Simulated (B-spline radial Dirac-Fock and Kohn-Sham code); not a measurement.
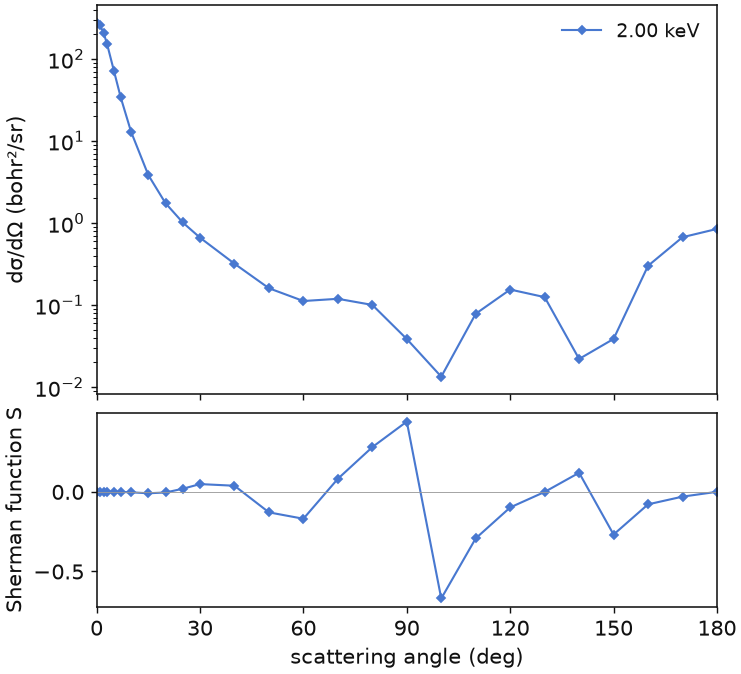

Differential cross section for elastic electron scattering and the Sherman function against angle at 2.00 keV, computed at the marked angles. The figure is for the dubnium atom. Computed with a B-spline radial code: Dirac partial waves in the static Dirac–Fock field with Furness–McCarthy exchange, no polarisation or absorption.

Describe what the figure shows.

At 2.00 keV the cross section is 275 bohr²/sr at 0°, 0.039 at 90° and 0.85 at 180°, with minima near 60°, 100° and 140°; among the marked angles the Sherman function is largest in size at 100° (−0.67), though it can peak far more sharply between them at a deep minimum; the integral is 8.80 bohr².
